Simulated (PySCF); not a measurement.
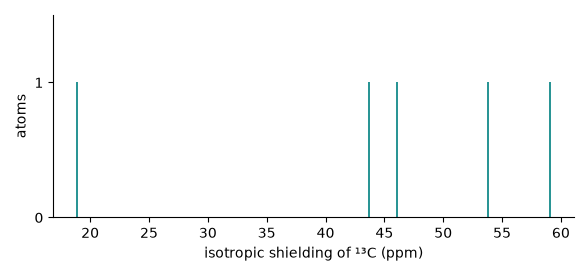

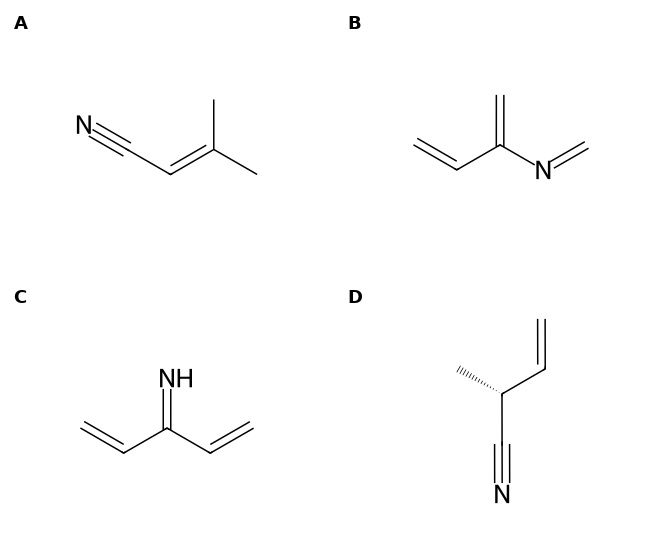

The sticks are computed shieldings of one of the molecules, for one fixed geometry (GFN2-xTB) with near-equal lines merged to their mean. Low shielding means a high chemical shift. Method: GIAO PBE0/pcSseg-1 NMR shielding, non-relativistic, gas phase (PySCF 2.14.0).

> Which molecule gives this pattern?

C, `C=CC(=N)C=C`. Its 5 C atoms give lines at 18.9, 43.7, 46.1, 53.8, 59.1 ppm.

Timing: 4 timed runs behind this (PBE0/pcSseg-1 NMR shielding; inputs of 13 atoms) took 9.7 to 13 s of wall time each, on one thread (processor not recorded).
